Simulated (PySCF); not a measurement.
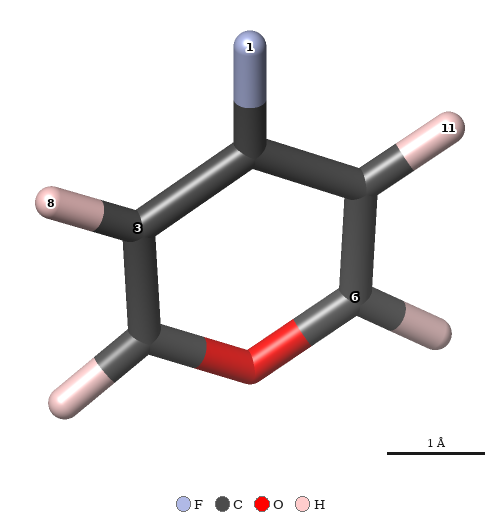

*The structure as given in the input (stick view, seen at a tilt; atoms are numbered from 1 in the order of the input).*

Bond lengths as drawn: C–C 1.37 to 1.40 Å, C–F 1.30 Å, C–H 1.08 Å and C–O 1.31 Å.

# C5H4FO (charge +1): NMR shielding calculation

System: C5H4FO, charge +1.
Method: GIAO PBE/aug-pcSseg-1 NMR shielding, non-relativistic, gas phase (PySCF 2.14.0).

The geometry comes from this level: GFN2-xTB. Figures and captions count atoms from 1; the log counts them from 0 in places.

What the program printed
```
coarse grid: 10088 points
cycle   1  E = -367.1375363836  dE =  1.492e+00  |g| = 5.832e-01  |ddm| = 7.505e+00
cycle   2  E = -366.9848486056  dE =  1.527e-01  |g| = 1.077e+00  |ddm| = 1.936e+00
cycle   3  E = -367.1974981953  dE = -2.126e-01  |g| = 1.251e-01  |ddm| = 1.075e+00
cycle   4  E = -367.1988117415  dE = -1.314e-03  |g| = 8.538e-02  |ddm| = 2.659e-01
cycle   5  E = -367.2004483156  dE = -1.637e-03  |g| = 1.793e-02  |ddm| = 1.252e-01
cycle   6  E = -367.2005058648  dE = -5.755e-05  |g| = 1.123e-02  |ddm| = 4.785e-02
cycle   7  E = -367.2005378157  dE = -3.195e-05  |g| = 1.941e-03  |ddm| = 1.724e-02
cycle   8  E = -367.2005385050  dE = -6.893e-07  |g| = 5.484e-04  |ddm| = 3.304e-03
final grid: 100344 points
cycle   9  E = -367.2767938522  dE = -2.155e-05  |g| = 1.720e-02  |ddm| = 3.021e-01
cycle  10  E = -367.2765745262  dE =  2.193e-04  |g| = 3.866e-02  |ddm| = 6.260e-02
cycle  11  E = -367.2768426627  dE = -2.681e-04  |g| = 5.126e-03  |ddm| = 4.364e-02
cycle  12  E = -367.2768491888  dE = -6.526e-06  |g| = 1.690e-03  |ddm| = 1.029e-02
cycle  13  E = -367.2768498973  dE = -7.086e-07  |g| = 2.929e-04  |ddm| = 2.957e-03
cycle  14  E = -367.2768499148  dE = -1.746e-08  |g| = 8.471e-05  |ddm| = 6.124e-04
cycle  15  E = -367.2768499160  dE = -1.200e-09  |g| = 3.662e-05  |ddm| = 1.702e-04
cycle  16  E = -367.2768499163  dE = -2.763e-10  |g| = 4.638e-06  |ddm| = 6.135e-05
```

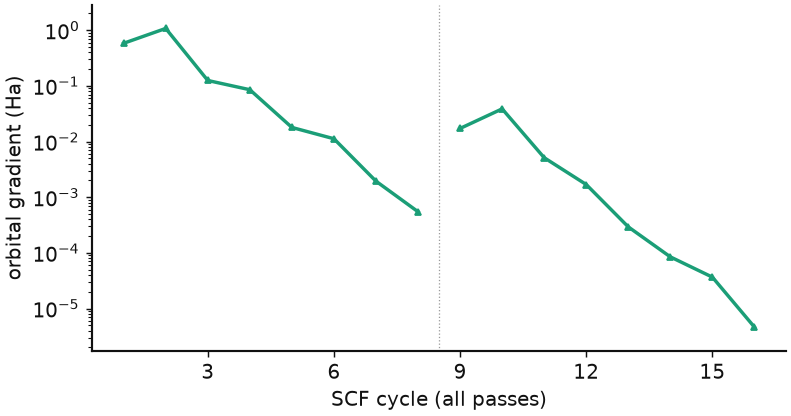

*Convergence of the self-consistent field: orbital gradient against the SCF cycle. The dotted line marks the change from a coarse to the final integration grid.*

The first 8 cycles use a coarse grid, the final grid takes over at cycle 9, and the field converges after 16 cycles in all.

```
converged SCF energy = -367.2768499163

GIAO shielding tensors (ppm)
atom      isotropic    diamagn.    paramagn.     s11        s22        s33       span
  0 F      173.741     489.582    -315.842     62.319     73.249    385.654    323.334
  1 C       -9.501     229.695    -239.196   -105.904    -11.546     88.948    194.852
  2 C       55.534     267.159    -211.625    -36.336     39.583    163.355    199.691
  3 C        8.635     252.352    -243.717    -97.513      9.364    114.055    211.568
  4 O       -7.234     388.432    -395.666   -245.315   -144.108    367.720    613.034
  5 C        8.633     252.357    -243.723    -97.511      9.363    114.048    211.559
  6 C       55.537     267.162    -211.624    -36.331     39.588    163.354    199.685
  7 H       23.299      23.811      -0.513     21.027     22.111     26.758      5.732
  8 H       22.044      25.313      -3.269     18.268     22.247     25.617      7.349
  9 H       22.043      25.311      -3.268     18.267     22.247     25.616      7.349
 10 H       23.298      23.809      -0.511     21.024     22.112     26.757      5.733
```

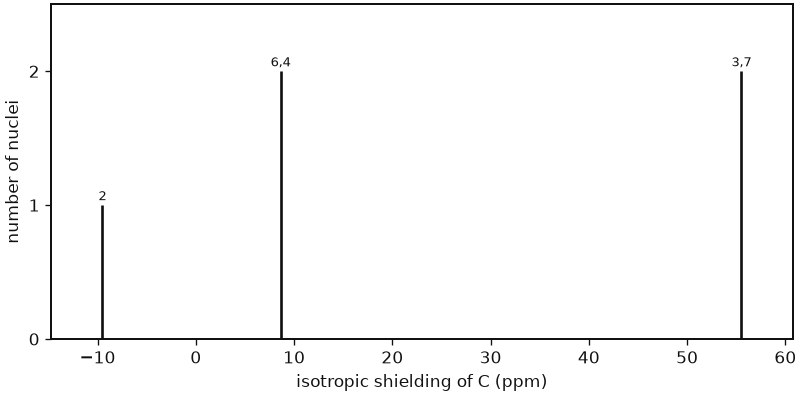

*Isotropic shieldings of the carbon nuclei in this fixed geometry, labelled by atom number; shielding grows to the right, so chemical shift grows to the left.*

The least shielded is C2 (−9.5 ppm), the most shielded C7 (55.5 ppm).

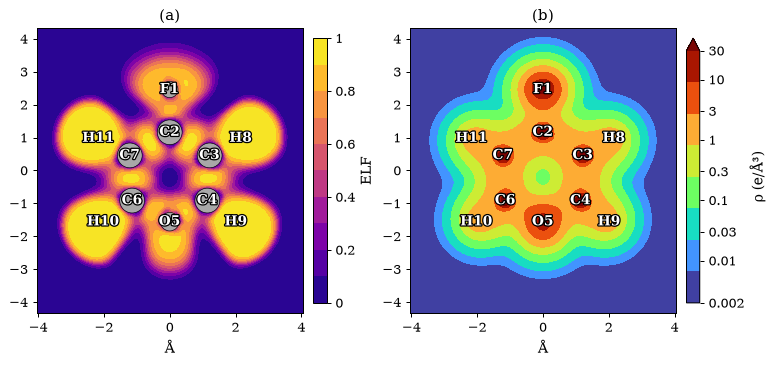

*(a) ELF; (b) electron density on the molecular plane. Grey discs, where drawn, cover atomic cores.*

Atoms in the plane: F, C, O and H. C–C (1.37 Å): ρ is about 2.1 e/Å³ halfway; the ELF peaks at about 0.95 between the atoms, as expected for localised, shared-pair bonding.

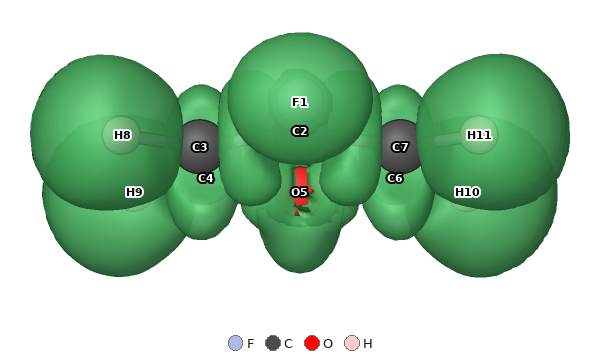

*Isosurface of the ELF at 0.75 (green), seen from the side. Only the valence region is drawn (cores and ρ < 0.01 e/Å³ removed).*

Along the contacts the grid gives the following. C–F (1.30 Å): the ELF peaks at about 0.85 between the atoms (a shared but strongly polarised pair). C–O (1.31 Å): the ELF peaks at about 0.90 between the atoms (a shared but strongly polarised pair).

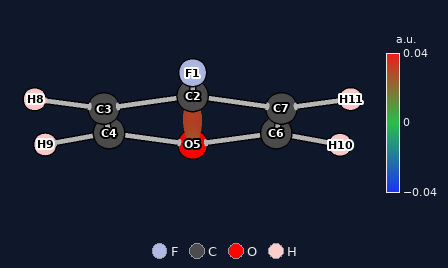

*Non-covalent interaction (NCI) plot: the surface where the reduced density gradient is 0.4, for densities under 0.05 a.u., coloured by sign(λ₂)ρ; seen from the side.*

The run was set up as follows.

Input file
```
{"job": {"kind": "nmr", "xc": "PBE", "basis": "aug-pcSseg-1", "pop": true}, "charge": 1, "multiplicity": 1}
F     -1.097533     2.203942     0.007341
C     -0.517710     1.040258     0.001962
C     -1.289777    -0.130305     0.013819
C     -0.614397    -1.327334     0.006515
O      0.694157    -1.391983    -0.009099
C      1.430558    -0.308273    -0.018932
C      0.881657     0.951783    -0.015234
H     -2.368787    -0.084999     0.028443
H     -1.106849    -2.293860     0.013295
H      2.498749    -0.497144    -0.029603
H      1.495355     1.840585    -0.024469
```

The first line tells a small driver script what to run in PySCF; the rest is the geometry in Å.

Command:
```bash
OMP_NUM_THREADS=1 python <driver script> task.json out
```

Summary

| quantity | value |
| --- | --- |
| outcome | converged |
| total energy | −367.276850 hartree |
| HOMO | −13.26 eV |
| LUMO | −8.80 eV |
| isotropic shielding, F | 173.7 ppm |
| isotropic shielding, C | −9.5 to 55.5 ppm |
| isotropic shielding, O | −7.2 ppm |
| isotropic shielding, H | 22.0 to 23.3 ppm |
| hardware | 1 CPU thread, shared host |
| wall time | 40 s |
| peak memory | 0.73 GiB |

Remarks

Settings noted for this run: PBE/aug-pcSseg-1.

Hardware: one thread of Intel Xeon Platinum 8488C. The machine was shared with other jobs.
